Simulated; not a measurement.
## Cs3Mn: single-point calculation

The run: single-point calculation of Cs3Mn (4 atoms in the cell). Method and program: DFT PBE, scalar-relativistic, plane waves, PAW, spin-polarised.

The structure was made by swapping elements on the sites of another compound; it need not be a known phase. It belongs to a series of runs on one base structure; here: Cu3Au (L1_2) type (Pm-3m, No. 221). Figures and captions count atoms from 1; the log counts them from 0 in places.

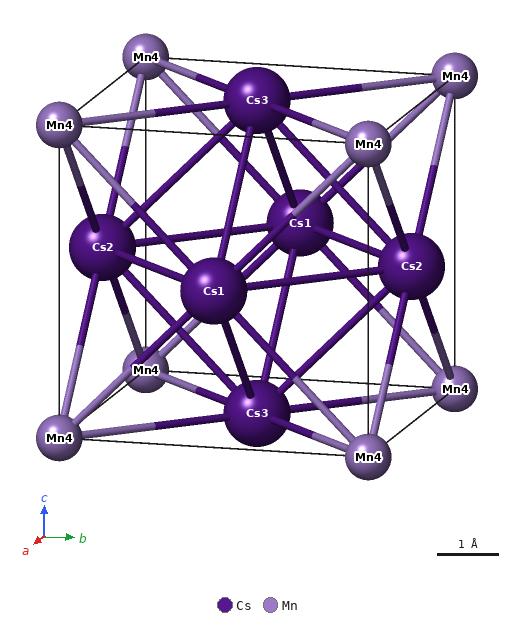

The structure as given in the input (ball-and-stick view of the cell of the calculation, seen slightly off an axis; atoms are numbered from 1 in the order of the input). Near neighbours in the crystal (not all of them lie inside the picture): Cs has 8 Cs at 3.72 Å and 4 Mn at 3.72 Å; Mn has 12 Cs at 3.72 Å.

**Input file**
```yaml
crystal:
  lattice:
    - [5.2658039289, 0.0, 0.0]
    - [0.0, 5.2658039289, 0.0]
    - [0.0, 0.0, 5.2658039289]
  atoms:
    - { symbol: Cs, position: [0.0, 0.5, 0.5] }
    - { symbol: Cs, position: [0.5, 0.0, 0.5] }
    - { symbol: Cs, position: [0.5, 0.5, 0.0] }
    - { symbol: Mn, position: [0.0, 0.0, 0.0], spin: 4.0 }
basis:
  ecutwfc: 420
kpoints:
  mp_grid: { grid: [4, 4, 4] }
hamiltonian:
  xc: pbe
scf:
  occupations: { method: gaussian, width: 0.1 }
  lower_state_search: "off"
output:
  forces: true
  stress: true
  eigenvalues: true
  populations: true
magnetization:
  spin_polarized: true
```

Run as:
```bash
dft run input.yaml --threads 1 --pin off --max-ram 2560MiB --backend cpu --events-out ev --progress --plain --runs-dir out
```

**Log**
```
Engine: dft, x86_64-unknown-linux-gnu
Pseudopotentials: kind: paw
Pseudopotential: Cs, paw, valence charge 9, recommended cutoff 420 eV (normal), Cs.paw
Pseudopotential: Mn, paw, valence charge 15, recommended cutoff 420 eV (normal), Mn.paw
Functional definition: PBE
  parameter kappa = 0.804
  parameter beta = 0.06672455060314922
  exchange = pbe_x(kappa = kappa, mu = beta*pi^2/3)
  correlation = pbe_c(beta = beta)
Crystal: 4 atoms, lattice volume = 146.014 Å³
Basis set: ecut = 420 eV, 2897 PW (Γ), exchange–correlation on 72×72×72 points (8 copies of the dense FFT grid, shifted against one another)
Bands: 28, of which v1, the nominal top of the filled ones, is band 21 counted from 1 (20 counted from 0)
Symmetry: 48 space group operations
Space group: Pm-3m (ITA 221), of the structure as read, at distance tolerance 5.3e-5 Å
Magnetic group: BNS 221.92 (UNI 1594), of the structure as read, at distance tolerance 5.3e-5 Å
k-points: 10 of 64
Non-local potential: Cs, projectors of the file, l = 0: 3, l = 1: 2, l = 2: 2, l = 3: 2
Non-local potential: Mn, projectors of the file, l = 0: 3, l = 1: 2, l = 2: 3, l = 3: 1
PAW form: soft (Blöchl's): semilocal exchange-correlation on the pseudo side does not see the compensation charge
PAW one-centre angular grid: Cs, 194 points (default); XC on 64 Gauss nodes
PAW one-centre angular grid: Mn, 590 points (default); XC on 64 Gauss nodes
Initial density: superposition of atomic densities (chi_scale 0.1, normalization cell, long waves kept (reshape's long-wave potential 0.00 eV rms))
Starting moments: Σ|m| = 4 μB on 1 of 4 sites
Initial wavefunctions: pseudopotential atomic-orbital guess
Functional: x = pbe(κ = 0.804, μ = 0.2195149727645171), c = pbe(β = 0.06672455060314922)
iter 1 solved again at ethr=1.61e-3 eV; its pass at ethr=3.10e-3 eV (dr2=6.77e-1 eV) is discarded
SCF iter   1: F=—  HF=-20906.650244 eV  |F-HF|=—  |Δ(HF+E_count)|=         —  Δρ=1.49e-2 (↑5.41e-3 ↓1.49e-2)  dr2=6.98e-1  dr2_m=5.90e-2  M=4.109 μB ∫|m|=4.590 μB  β_m=0.30  ethr=1.61e-3  ⟨swp⟩=1.0  Hψ=3391  notcnv=0
Mixer restart at iter 1: flushing history
preconditioner: auto → Kerker (q_TF=auto, 2.217 Å⁻¹)  [metal: Δε(μ)=0.029 eV  Ē_g=8.408 eV  σ=0.100 eV  W_gap=0.16  n_scr=26 (ndim 8)  ℏωp=16.3 eV  f_vac=0.000  D(μ)=10.20/eV (n_scr^D=92)]
spin=Collinear: Kerker preconditioning applied to the charge; magnetization (m = ρ↑ − ρ↓) channel mixes plain (no charge-response kernel on spin).
spin-set hold released at iteration 1 (the charge has settled, or the pull on large starting moments outlasts its swing): the magnetisation degrees of freedom join the quasi-Newton model from the next iteration; the mixer history was flushed
SCF iter   2: F=—  HF=-20906.642078 eV  |F-HF|=—  |Δ(HF+E_count)|=   8.17e-3  Δρ=1.02e-2 (↑7.66e-3 ↓1.02e-2)  dr2=4.98e-1  dr2_m=9.04e-3  M=3.477 μB ∫|m|=4.400 μB  β_m=0.25  ethr=1.61e-3  ⟨swp⟩=2.2  Hψ=789  notcnv=0
SCF iter   3: F=—  HF=-20906.626367 eV  |F-HF|=—  |Δ(HF+E_count)|=   1.57e-2  Δρ=4.04e-3 (↑4.04e-3 ↓3.87e-3)  dr2=9.31e-2  dr2_m=8.30e-3  M=3.677 μB ∫|m|=4.547 μB  β_m=0.21  ethr=1.19e-3  ⟨swp⟩=2.0  Hψ=772  notcnv=0  defer=4
SCF iter   4: F=—  HF=-20906.647648 eV  |F-HF|=—  |Δ(HF+E_count)|=   2.13e-2  Δρ=2.73e-3 (↑2.73e-3 ↓2.56e-3)  dr2=4.57e-2  dr2_m=3.41e-3  M=3.530 μB ∫|m|=4.635 μB  β_m=0.49  ethr=2.22e-4  ⟨swp⟩=1.9  Hψ=730  notcnv=0  defer=7
SCF iter   5: F=—  HF=-20906.669439 eV  |F-HF|=—  |Δ(HF+E_count)|=   2.18e-2  Δρ=1.95e-3 (↑5.63e-4 ↓1.95e-3)  dr2=6.86e-3  dr2_m=1.68e-3  M=3.377 μB ∫|m|=4.841 μB  β_m=0.47  ethr=1.09e-4  ⟨swp⟩=2.1  Hψ=982  notcnv=0  defer=7
SCF iter   6: F=—  HF=-20906.669839 eV  |F-HF|=—  |Δ(HF+E_count)|=   4.00e-4  Δρ=1.79e-3 (↑3.95e-4 ↓1.79e-3)  dr2=6.66e-3  dr2_m=1.16e-3  M=3.371 μB ∫|m|=4.859 μB  β_m=0.74  ethr=1.63e-5  ⟨swp⟩=1.1  Hψ=605  notcnv=0  defer=9
SCF iter   7: F=—  HF=-20906.669875 eV  |F-HF|=—  |Δ(HF+E_count)|=   3.58e-5  Δρ=2.33e-4 (↑1.31e-4 ↓2.33e-4)  dr2=2.08e-4  dr2_m=2.40e-5  M=3.367 μB ∫|m|=4.849 μB  β_m=0.74  ethr=1.58e-5  ⟨swp⟩=1.6  Hψ=604  notcnv=0  defer=9
SCF iter   8: F=—  HF=-20906.669942 eV  |F-HF|=—  |Δ(HF+E_count)|=   6.74e-5  Δρ=1.58e-4 (↑4.96e-5 ↓1.58e-4)  dr2=3.28e-5  dr2_m=1.06e-5  M=3.369 μB ∫|m|=4.841 μB  β_m=0.87  ethr=4.95e-7  ⟨swp⟩=2.0  Hψ=898  notcnv=0  defer=9
SCF iter   9: F=—  HF=-20906.669960 eV  |F-HF|=—  |Δ(HF+E_count)|=   1.74e-5  Δρ=8.12e-5 (↑4.30e-5 ↓8.12e-5)  dr2=3.93e-6  dr2_m=4.97e-6  M=3.372 μB ∫|m|=4.838 μB  β_m=0.94  ethr=7.80e-8  ⟨swp⟩=2.0  Hψ=751  notcnv=0  defer=9
SCF iter  10: F=—  HF=-20906.669961 eV  |F-HF|=—  |Δ(HF+E_count)|=   1.25e-6  Δρ=2.57e-5 (↑2.49e-5 ↓2.57e-5)  dr2=3.36e-7  dr2_m=8.23e-7  M=3.373 μB ∫|m|=4.837 μB  β_m=0.97  ethr=9.36e-9  ⟨swp⟩=2.1  Hψ=755  notcnv=0  defer=9
SCF iter  11: F=—  HF=-20906.669962 eV  |F-HF|=—  |Δ(HF+E_count)|=   9.50e-7  Δρ=3.38e-5 (↑1.79e-5 ↓3.38e-5)  dr2=4.46e-6  dr2_m=1.11e-7  M=3.373 μB ∫|m|=4.837 μB  β_m=0.97  ethr=2.38e-10  ⟨swp⟩=6.8  Hψ=2549  notcnv=0
SCF iter  12: F=-20906.669961 eV  HF=-20906.669961 eV  |F-HF|=6.35e-8  |Δ(HF+E_count)|=   3.77e-7  Δρ=3.64e-6 (↑3.25e-6 ↓3.64e-6)  dr2=7.77e-8  dr2_m=1.54e-9  M=3.373 μB ∫|m|=4.837 μB  ethr=2.38e-10  ⟨swp⟩=2.5  Hψ=2065  notcnv=0
SCF 1 converged in 12 iterations: F = -20906.669961 eV  dr2 = 7.77e-8
  greatest PAW one-centre occupation: 1.003 electrons in one spin orbital (limit 2), on the Mn atom at site 3 (counted from 0), in its partial waves of l = 1
```

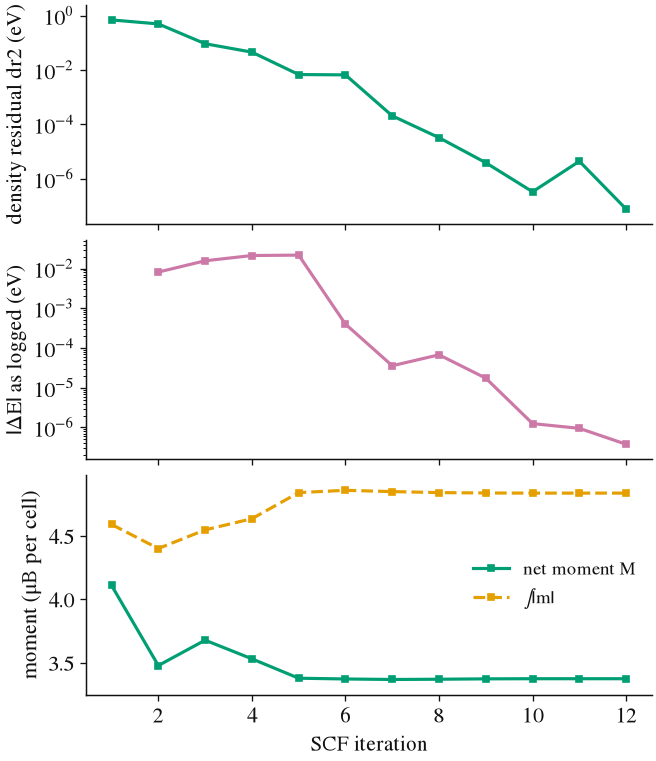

Convergence of the self-consistent field: density residual dr2, size of the energy change and magnetic moment against the SCF iteration. The residual comes down, with one marked jump up, by a factor of about 15, at step 11. The net moment goes from 4.1 to 3.4 μB per cell.

```
SCF converged after 12 iterations
Magnetization: 3.3727 μB (22.6864 up, 19.3136 down)
Absolute magnetization: 4.8371 μB (∫|ρ↑−ρ↓|, with the PAW one-centre terms)
Spin contamination: 0.6857 ħ² per cell (⟨S²⟩ above its minimum at these occupations)
Per-site moments (μB) at R_I (Å): [(-0.09875359048403076, 1.5359378374411312), (-0.09875359048403115, 1.5359378374411312), (-0.09875359048403075, 1.5359378374411312), (4.090384610549652, 1.5359378374411312)]
Free energy (F): -20906.669961 eV
Harris-Foulkes:  -20906.669961 eV  (|F-HF|=6.35e-8)
Internal energy: -20906.639346 eV  (E = F + TS)
E sigma→0 (E₀):  -20906.654654 eV
Entropy (-TS):   -0.030615 eV (-7.654 meV/atom)
Fermi energy:    9.335878 eV
--- Per-component energies (eV) ---
  E_band       = -405.343497
  E_kinetic    = 734.945011
  E_local      = -3402.035519  (includes V_loc(G=0)·N_el)
  E_nonlocal   = 344.816340
  E_hartree    = 1406.876039
  E_xc         = -635.944645
  E_vxc        = -524.473713  (∫ρ·V_xc dr)
  E_paw        = -16507.523739  (= ΣΔE_a)
  E_vpaw       = -372.328156  (= ΣTr[D̂ρ^β])
  E_aug_tail   = -0.000014  (compensation charges beyond the density's cutoff)
  E_ewald      = -2847.772820
  E_smearing   = -0.030615  (= −TS)
  E_closure    = -0.000000  (closes the sum)
  Σ components = -20906.669961   (vs F -20906.669961, Δ=0.00e0)
--- Forces (eV/Å), atoms counted from 1 ---
  atom   1  Cs     0.00000000    -0.00000000     0.00000000
  atom   2  Cs     0.00000000    -0.00000000     0.00000000
  atom   3  Cs     0.00000000    -0.00000000     0.00000000
  atom   4  Mn    -0.00000000     0.00000000    -0.00000000
  max |Σ_I F_I| component: 1.95e-29 eV/Å
--- Stress (GPa, compression-positive) ---
        5.525633       0.000000       0.000000
       -0.000000       5.525633       0.000000
        0.000000       0.000000       5.525633
  P = ⅓ Tr σ = 5.5256 GPa (55.256 kbar)
--- Band table (eV; the first three rows and the last of 20) ---
  k-point 0 ↑: bands = ["-72.0937", "-40.8606", "-40.8606", "-40.8606", "-14.5657", "-13.9707", "-13.9707", "-2.1870", "-2.1870", "-2.1870", "-0.7611", "-0.7611", "-0.7611", "-0.1816", "-0.1816", "-0.1816", "5.7184", "6.4400", "6.4400", "6.4400", "6.4423", "6.4423", "7.9446", "10.3176", "10.3176", "10.3176", "10.3902", "10.3902"]
  k-point 1 ↑: bands = ["-72.0937", "-40.8606", "-40.8606", "-40.8606", "-14.4939", "-14.0506", "-13.9687", "-2.0500", "-2.0500", "-1.9824", "-0.8687", "-0.8687", "-0.8296", "-0.6078", "-0.2931", "-0.2931", "6.2596", "6.4558", "6.5289", "6.5289", "6.5297", "6.5389", "8.6439", "9.6086", "10.3999", "10.3999", "10.4251", "10.9950"]
  k-point 2 ↑: bands = ["-72.0937", "-40.8606", "-40.8606", "-40.8606", "-14.3753", "-14.1772", "-13.9667", "-1.8552", "-1.8552", "-1.4148", "-1.3737", "-1.0642", "-1.0642", "-0.8957", "-0.3710", "-0.3710", "6.4717", "6.5725", "6.6205", "6.6205", "6.6244", "7.2268", "8.4133", "9.6232", "10.2394", "10.2394", "10.5627", "12.0942"]
  k-point 9 ↓: bands = ["-67.9883", "-36.8291", "-36.8291", "-36.8291", "-14.2027", "-14.2027", "-14.2027", "-3.0721", "-2.1240", "-2.1240", "-2.1240", "-0.3289", "-0.3289", "-0.1180", "-0.1180", "-0.1180", "6.5065", "9.0552", "9.0552", "9.0552", "9.8674", "9.8674", "10.7193", "10.7193", "10.7193", "11.5455", "11.5455", "11.5455"]
--- Löwdin populations: 4 sites ---
  site symbol       q [e]    m [muB]
     0     Cs      8.4525    -0.1166
     1     Cs      8.4525    -0.1166
     2     Cs      8.4525    -0.1166
     3     Mn     15.1771     4.2181
  spilling = 0.034892 (of n_electrons = 42.000000)
```

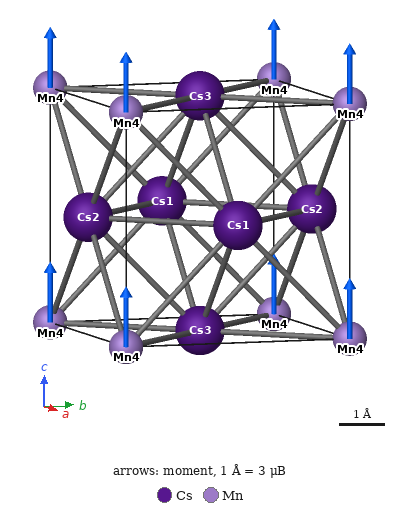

Magnetic moments of the sites as blue arrows (ball-and-stick view of the cell of the calculation, seen slightly off an axis; atoms are numbered from 1 in the order of the input); small moments hardly show. The run is collinear, so the axis drawn is arbitrary. Site moments: Mn4 (4.09 μB); all 3 Cs atoms (−0.10 μB). They are counted near the atoms and needn't add up to the moment of the cell.

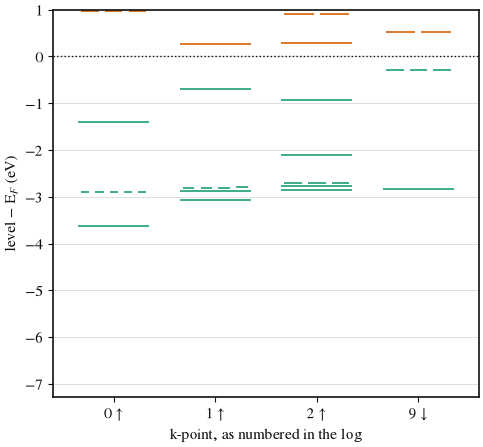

Kohn–Sham levels near the Fermi level (dotted) at the few k-points that the log prints; levels within 0.02 eV of each other stand side by side. The system is metallic on the full mesh.

**Summary**

```csv
quantity,value
outcome,converged
space group (tolerance 0.01 Å),Pm-3m (221)
electrons treated,42
free energy,−20906.6700 eV
Fermi energy,9.336 eV
gap on the k-point mesh,none (metallic)
net moment of the cell,3.37 μB
integrated absolute moment,4.84 μB
pressure,5.53 GPa
largest force (length of the vector),under 0.001 eV/Å
hardware,"1 thread of AMD EPYC (Zen 5), 64 GiB of memory available, shared host"
wall time,2.7 s
peak memory,0.46 GiB
```

**Notes**

The cell is under a pressure of 5.5 GPa at this level, so it is not at its equilibrium volume.
